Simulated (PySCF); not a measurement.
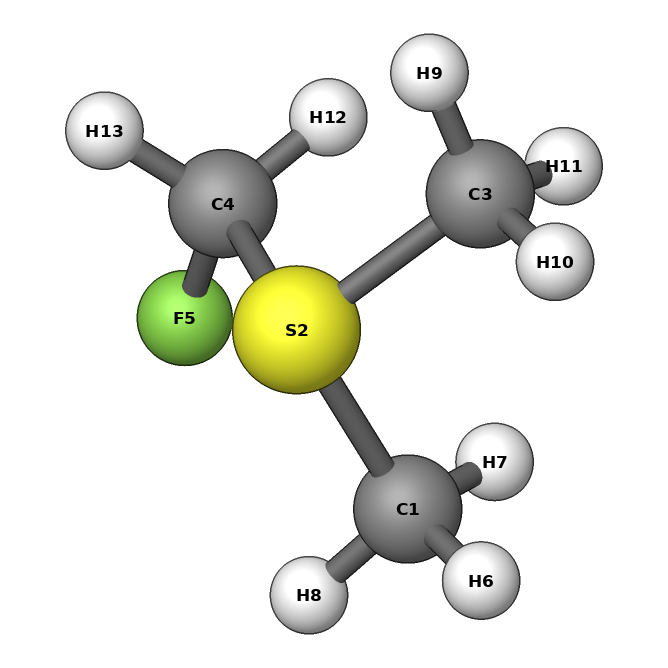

The species has charge +1 and is a spin singlet. Geometry: an image of a reaction path computed with GFN2-xTB, not a minimum. Properties computed with GIAO PBE0/pcSseg-1 NMR shielding, non-relativistic, gas phase (PySCF 2.14.0). Principal shieldings σ11 ≤ σ22 ≤ σ33, span Ω = σ33 − σ11, skew κ = 3(σiso − σ22)/Ω.

Give the shielding tensors of the S atoms.

| atom | σ11 | σ22 | σ33 | σiso | Ω | κ |
| --- | --- | --- | --- | --- | --- | --- |
| S2 | 309.5 | 478.9 | 545.7 | 444.7 | 236.2 | −0.43 |

Shieldings and span in ppm.

The PBE0/pcSseg-1 NMR shielding run behind this (13 atoms in its input) took 7.7 s on one thread of Arm Neoverse V2, with a peak memory of 0.66 GiB. The host was shared with other jobs.
